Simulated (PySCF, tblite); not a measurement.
# C4H8SeSi: geometry, infrared bands and NMR shifts

Wanted: the infrared bands and NMR shifts of C4H8SeSi (`CC#C[SiH2][Se]C`), by calculation.

Computed with tblite 0.8.0 and PySCF 2.14.0, with density-fitted response routines of our own, on a single molecule in the gas phase. Atoms are numbered from 0 throughout.

## (1) The starting structure

14 atoms, charge 0, multiplicity 1; geometry from: force field or distance geometry start.

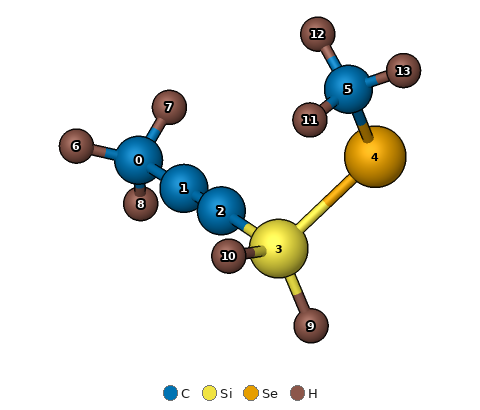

As it starts; carbon blue, silicon yellow, selenium amber, hydrogen brown, atoms numbered; sticks join atoms by distance.

## (2) Relaxing the molecule with GFN2-xTB

The job: settings as JSON, then the geometry in Å.

```
{"job": {"kind": "relax", "xc": "GFN2-xTB", "basis": "xTB"}, "charge": 0, "multiplicity": 1}
C     -3.301400    -0.031200     0.895900
C     -2.084000     0.329600     0.172900
C     -1.067800     0.616800    -0.417600
Si     0.437800     1.104800    -1.347900
Se     2.059500     1.438900     0.233900
C      3.254200    -0.082500     0.345000
H     -3.638300    -1.065100     0.669900
H     -3.084500     0.085000     1.975900
H     -4.132900     0.706900     0.700500
H      0.148200     2.318800    -2.110500
H      0.863300     0.031600    -2.265800
H      3.323900    -0.623100    -0.622500
H      2.935200    -0.811700     1.128300
H      4.286100     0.260600     0.619800
```

Run with:

```console
OMP_NUM_THREADS=1 python probes_run.py task.json out
```

This one command runs all jobs of the session in turn.

Output:

```text
step      E/eV     max force
  0    -475.99038    1.460
  1    -476.07931    0.667
  2    -476.11144    1.162
  3    -476.11348    1.588
  4    -476.13146    0.271
  5    -476.13960    0.227
  6    -476.14956    0.390
  7    -476.15588    0.304
  8    -476.16452    0.207
  9    -476.17211    0.260
 10    -476.17907    0.235
 11    -476.18458    0.208
 12    -476.18921    0.160
 13    -476.19224    0.140
 14    -476.19447    0.127
 15    -476.19698    0.172
 16    -476.19992    0.200
 17    -476.20269    0.177
 18    -476.20492    0.138
 19    -476.20696    0.128
 20    -476.20943    0.153
 21    -476.21274    0.188
 22    -476.21616    0.180
 23    -476.21846    0.106
 24    -476.21981    0.109
 25    -476.22100    0.101
 26    -476.22221    0.108
 27    -476.22324    0.088
 28    -476.22387    0.060
 29    -476.22429    0.060
 30    -476.22472    0.093
 31    -476.22526    0.107
 32    -476.22589    0.092
 33    -476.22647    0.060
 34    -476.22687    0.060
 35    -476.22713    0.044
 36    -476.22733    0.038
 37    -476.22752    0.031
 38    -476.22770    0.041
 39    -476.22792    0.052
 40    -476.22823    0.066
 41    -476.22870    0.067
 42    -476.22923    0.061
 43    -476.22963    0.050
 44    -476.22989    0.044
 45    -476.23015    0.051
 46    -476.23057    0.067
 47    -476.23120    0.109
 48    -476.23195    0.126
 49    -476.23266    0.101
 50    -476.23326    0.067
 51    -476.23372    0.062
 52    -476.23414    0.068
 53    -476.23457    0.068
 54    -476.23501    0.059
 55    -476.23552    0.066
 56    -476.23613    0.060
 57    -476.23650    0.112
 58    -476.23695    0.068
 59    -476.23722    0.040
 60    -476.23741    0.026
 61    -476.23763    0.028
 62    -476.23788    0.040
 63    -476.23811    0.039
 64    -476.23826    0.039
 65    -476.23844    0.037
 66    -476.23873    0.048
 67    -476.23923    0.067
 68    -476.23986    0.067
 69    -476.24036    0.088
 70    -476.24011    0.126
 71    -476.24091    0.059
 72    -476.24115    0.058
 73    -476.24254    0.050
 74    -476.24318    0.053
 75    -476.24455    0.063
 76    -476.24509    0.064
 77    -476.24576    0.055
 78    -476.24615    0.048
 79    -476.24651    0.053
 80    -476.24692    0.044
 81    -476.24727    0.045
 82    -476.24754    0.057
 83    -476.24782    0.072
 84    -476.24823    0.068
 85    -476.24869    0.060
 86    -476.24906    0.034
 87    -476.24923    0.054
 88    -476.24934    0.038
 89    -476.24944    0.030
 90    -476.24977    0.036
 91    -476.24996    0.032
 92    -476.25021    0.039
 93    -476.25033    0.035
 94    -476.25042    0.030
 95    -476.25050    0.026
 96    -476.25060    0.021
 97    -476.25071    0.024
 98    -476.25081    0.025
 99    -476.25095    0.038
100    -476.25120    0.055
101    -476.25151    0.055
102    -476.25178    0.043
103    -476.25197    0.034
104    -476.25211    0.051
105    -476.25219    0.057
106    -476.25244    0.046
107    -476.25272    0.050
108    -476.25309    0.060
109    -476.25313    0.171
110    -476.25345    0.052
111    -476.25365    0.064
112    -476.25410    0.079
113    -476.25487    0.086
114    -476.25538    0.083
115    -476.25588    0.075
116    -476.25632    0.065
117    -476.25657    0.041
118    -476.25679    0.043
119    -476.25705    0.073
120    -476.25742    0.071
121    -476.25777    0.041
122    -476.25810    0.038
123    -476.25841    0.045
124    -476.25878    0.068
125    -476.25911    0.063
126    -476.25941    0.040
127    -476.25956    0.042
128    -476.25979    0.045
129    -476.26004    0.064
130    -476.26047    0.055
131    -476.26095    0.057
132    -476.26149    0.060
133    -476.26220    0.074
134    -476.26318    0.121
135    -476.26277    0.193
136    -476.26486    0.088
137    -476.26548    0.067
138    -476.26632    0.093
139    -476.26675    0.044
140    -476.26702    0.037
141    -476.26746    0.027
142    -476.26756    0.039
143    -476.26763    0.029
144    -476.26769    0.020
145    -476.26772    0.022
146    -476.26777    0.018
147    -476.26782    0.014
148    -476.26784    0.010
149    -476.26786    0.009
```

Step by step: (not every step is listed)

```csv
step,energy from step 0 (eV),largest force (eV/Å)
0,0.0000,1.4596
1,-0.0889,0.6667
2,-0.1211,1.1624
3,-0.1231,1.5884
4,-0.1411,0.2707
5,-0.1492,0.2269
6,-0.1592,0.3903
7,-0.1655,0.3040
8,-0.1741,0.2069
21,-0.2224,0.1882
34,-0.2365,0.0598
47,-0.2408,0.1089
60,-0.2470,0.0260
73,-0.2522,0.0504
86,-0.2587,0.0341
99,-0.2606,0.0382
112,-0.2637,0.0794
125,-0.2687,0.0633
138,-0.2759,0.0934
144,-0.2773,0.0201
145,-0.2773,0.0220
146,-0.2774,0.0180
147,-0.2774,0.0145
148,-0.2775,0.0102
149,-0.2775,0.0091
```

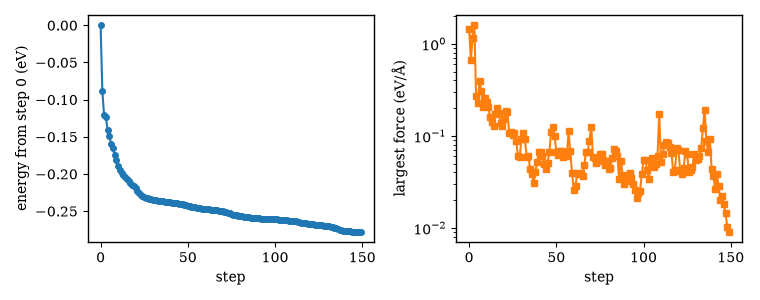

Energy and largest force along the relaxation.

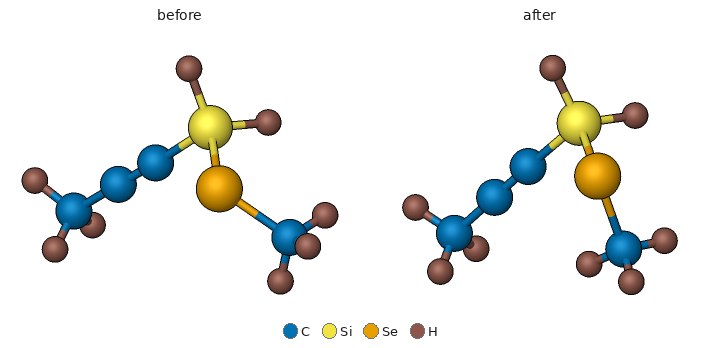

Before and after, at one scale.

Distances of close pairs at the start and the end, largest changes first:

```csv
bond,before (Å),after (Å),change (Å)
C0–H8,1.129,1.090,-0.039
C5–H13,1.122,1.086,-0.035
C5–H12,1.117,1.087,-0.029
C5–H11,1.110,1.087,-0.023
C0–H6,1.111,1.090,-0.021
Se4–C5,1.938,1.956,+0.019
C0–H7,1.108,1.090,-0.018
C0–C1,1.461,1.444,-0.017
```

The final coordinates are the input of the step that follows.

## (3) Infrared spectrum with GFN2-xTB

The job: settings as JSON, then the geometry in Å.

```
{"job": {"kind": "ir", "xc": "GFN2-xTB", "basis": "xTB"}, "charge": 0, "multiplicity": 1}
C     -2.710597    -0.173151     1.022660
C     -1.663170     0.287726     0.142257
C     -0.802329     0.673267    -0.610084
Si     0.586216     1.275242    -1.660502
Se     2.401642     1.663420    -0.308029
C      2.461737    -0.108065     0.520039
H     -2.945089    -1.215939     0.809093
H     -2.389670    -0.086543     2.060840
H     -3.607361     0.429173     0.878323
H      0.293139     2.566412    -2.269853
H      0.942087     0.227498    -2.621111
H      2.696609    -0.851684    -0.237571
H      1.496328    -0.318230     0.973883
H      3.239779    -0.089572     1.277889
```

Output:

```text
mode    cm-1     km/mol
  1      30.9      0.50
  2      33.7      1.19
  3      55.6      1.37
  4     128.4      0.04
  5     139.2      4.37
  6     149.6      2.92
  7     208.3      8.45
  8     313.2      0.06
  9     323.3      0.70
 10     356.8     50.07
 11     456.5     80.05
 12     553.3      3.87
 13     569.5     24.72
 14     571.9     18.48
 15     679.5    596.73
 16     737.1    247.76
 17     893.3      6.50
 18     896.3     10.04
 19    1013.1      5.23
 20    1014.6      4.03
 21    1109.4      1.88
 22    1289.5     16.81
 23    1382.0      3.87
 24    1439.4      4.51
 25    1441.6      5.02
 26    1444.8      6.55
 27    1445.8      8.12
 28    2228.8    274.22
 29    2298.9    259.87
 30    2313.3    248.29
 31    3002.7     12.06
 32    3003.3     10.29
 33    3004.2     12.89
 34    3010.0     21.16
 35    3011.8     11.77
 36    3031.2      8.63
```

The strongest bands and the atoms that carry them (share of the mass-weighted mode):

```csv
cm⁻¹,km/mol,atoms
357,50.1,"Si3 66 %, Se4 22 %"
456,80.0,"H9 36 %, H10 35 %, Si3 19 %"
570,24.7,"C5 60 %, Se4 13 %"
680,596.7,"H10 48 %, H9 36 %, Si3 13 %"
737,247.8,"H10 48 %, H9 46 %"
2229,274.2,H10 97 %
2299,259.9,H9 96 %
2313,248.3,"C1 52 %, C2 46 %"
```

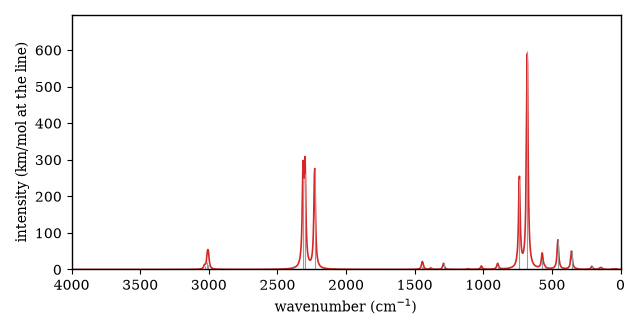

The infrared spectrum from these modes, unscaled. Lines are broadened to a width of 14 cm⁻¹ (Lorentzian).

## (4) Shielding tensors: PBE0/pcSseg-1

Settings changed since step 3:

```diff
@@ -1,2 +1,2 @@
-{"job": {"kind": "ir", "xc": "GFN2-xTB", "basis": "xTB"}, "charge": 0, "multiplicity": 1}
+{"job": {"kind": "nmr", "xc": "PBE0", "basis": "pcSseg-1"}, "charge": 0, "multiplicity": 1}
 C     -2.710597    -0.173151     1.022660
```

With the program's defaults for keys left out, this is: GIAO PBE0/pcSseg-1 NMR shielding, non-relativistic, gas phase.

Output:

```text
coarse grid: 54240 points
cycle   1  E = -2847.3191424733  dE = -5.624e-01  |g| = 7.506e-01  |ddm| = 3.751e+00
cycle   2  E = -2847.3194919133  dE = -3.494e-04  |g| = 5.290e-01  |ddm| = 1.007e+00
cycle   3  E = -2847.3594564348  dE = -3.996e-02  |g| = 2.082e-01  |ddm| = 6.326e-01
cycle   4  E = -2847.3683866041  dE = -8.930e-03  |g| = 8.951e-02  |ddm| = 2.132e-01
cycle   5  E = -2847.3703340918  dE = -1.947e-03  |g| = 1.821e-02  |ddm| = 8.084e-02
cycle   6  E = -2847.3704265769  dE = -9.249e-05  |g| = 4.191e-03  |ddm| = 2.065e-02
cycle   7  E = -2847.3704311260  dE = -4.549e-06  |g| = 9.663e-04  |ddm| = 4.564e-03
final grid: 112808 points
cycle   8  E = -2847.3704403056  dE = -4.739e-09  |g| = 1.022e-03  |ddm| = 3.224e-03
cycle   9  E = -2847.3704401989  dE =  1.067e-07  |g| = 1.193e-03  |ddm| = 2.495e-03
cycle  10  E = -2847.3704405567  dE = -3.578e-07  |g| = 1.934e-04  |ddm| = 1.316e-03
cycle  11  E = -2847.3704405663  dE = -9.592e-09  |g| = 3.768e-05  |ddm| = 1.628e-04
cycle  12  E = -2847.3704405667  dE = -3.629e-10  |g| = 7.641e-06  |ddm| = 3.504e-05
converged SCF energy = -2847.3704405667

GIAO shielding tensors (ppm)
atom      isotropic    diamagn.    paramagn.     s11        s22        s33       span
  0 C      180.842     250.967     -70.126    172.230    172.666    197.629     25.399
  1 C       70.984     273.071    -202.086    -28.262    -17.354    258.570    286.832
  2 C      105.990     259.608    -153.618     16.152     31.275    270.543    254.391
  3 Si     404.002     880.681    -476.679    358.300    405.850    447.856     89.557
  4 Se    2038.079    3001.180    -963.101   1842.351   1885.530   2386.355    544.003
  5 C      177.444     250.269     -72.825    167.314    172.742    192.276     24.962
  6 H       29.571      28.924       0.646     24.583     27.796     36.333     11.750
  7 H       29.555      29.739      -0.183     24.254     28.450     35.963     11.709
  8 H       29.571      25.471       4.099     24.456     27.623     36.633     12.178
  9 H       26.739      27.897      -1.158     22.472     24.715     33.029     10.557
 10 H       26.586      29.261      -2.675     21.744     25.277     32.737     10.993
 11 H       29.750      31.000      -1.250     23.714     26.777     38.758     15.044
 12 H       29.437      33.485      -4.048     22.346     28.496     37.470     15.124
 13 H       29.918      29.527       0.391     23.515     26.791     39.448     15.933
```

Wall time 44 s (1 thread of Arm Neoverse N1, shared host); peak memory 0.74 GiB.

Shifts follow as δ = σ(reference) − σ, with reference shieldings (ppm) from runs at the same level and on the same kind of geometry: 1H TMS 31.72, 13C TMS 186.9, 29Si TMS 349.2, 77Se Me2Se 1758. The references are single molecules in the gas phase. Atoms listed in one row are averaged.

```csv
atoms,environment,σ (ppm),δ (ppm)
C1,alkyne carbon,71.0,115.9
C2,alkyne carbon,106.0,80.9
C5,methyl carbon bonded to Se,177.4,9.5
C0,propargylic methyl carbon,180.8,6.1
"H9, H10","hydrogen on a silicon bonded to C, Se",26.66,5.05
"H6, H7, H8",hydrogen on a propargylic methyl carbon,29.57,2.15
"H11, H12, H13",hydrogen on a methyl carbon bonded to Se,29.70,2.02
Si3,"silicon bonded to C, Se, 2 H",404.0,-54.8
Se4,"selenium bonded to C, Si",2038,-280
```

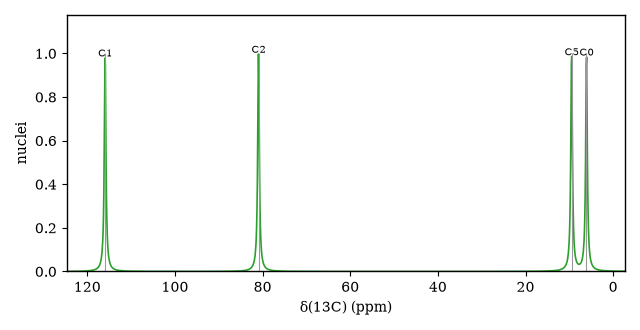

13C lines at the computed shifts, without couplings. Lines are broadened to a width of 0.44 ppm (Lorentzian).

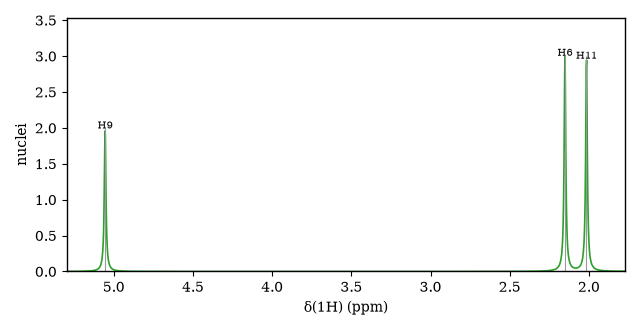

1H lines at the computed shifts, without couplings. Lines are broadened to a width of 0.01 ppm (Lorentzian).

Charges from the same density, by scheme (e):

```csv
atoms,Mulliken,IAO,Hirshfeld,ESP fit
C0,-0.16,-0.44,-0.09,-0.55
C1,-0.12,0.01,-0.02,0.20
C2,-0.43,-0.39,-0.19,-0.33
Si3,0.66,0.65,0.30,0.18
Se4,-0.39,-0.10,-0.06,-0.16
C5,-0.35,-0.53,-0.13,-0.59
```

ESP fit charges:

C0 -0.55; C1 0.20; C2 -0.33; Si3 0.18; Se4 -0.16; C5 -0.59; H6 0.19; H7 0.19; H8 0.19; H9 0.03; H10 0.00; H11 0.20; H12 0.20; H13 0.25

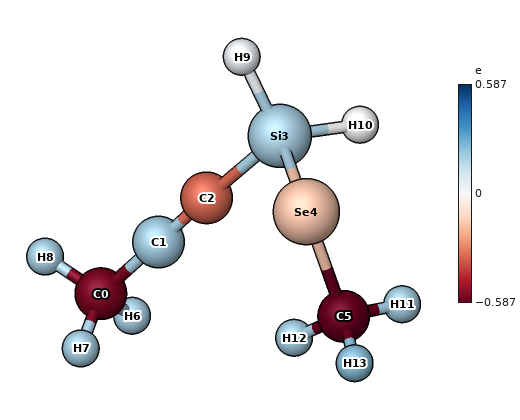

ESP fit charges, as colours on the atoms.

Mayer bond orders: C0–C1 1.18, C1–C2 2.53, C2–Si3 0.99, Si3–Se4 0.95, Se4–C5 1.02.

## (5) What came out

| quantity | value |
| --- | --- |
| strongest single infrared mode (GFN2-xTB) | 680 cm⁻¹, 597 km/mol |
| zero-point energy (GFN2-xTB) | 62.3 kcal/mol |
| 13C shifts against TMS (PBE0/pcSseg-1) | 115.9, 80.9, 9.5, 6.1 ppm |
| 1H shifts against TMS (PBE0/pcSseg-1, means over atoms taken as alike) | 5.05, 2.15, 2.02 ppm |
| 29Si shifts against TMS (PBE0/pcSseg-1) | -54.8 ppm |
| 77Se shifts against Me2Se (PBE0/pcSseg-1) | -280 ppm |

What this shows: Relaxing lowered the energy by 0.277 eV in 149 steps; the close pair that moved most is C0–H8, from 1.129 to 1.090 Å. All 36 modes are real, so the xTB geometry is a minimum. The strongest single mode, at 680 cm⁻¹, moves mainly H10 and H9. GFN2-xTB is a fitted tight-binding method: band positions and strengths are rough. Its intensities can rank the bands wrongly. At PBE0/pcSseg-1: The widest tensor belongs to Se4: span 544 ppm, with a paramagnetic part of -963 ppm. Spin-orbit coupling is left out, which matters for shieldings and couplings at and beside the heavy atoms.
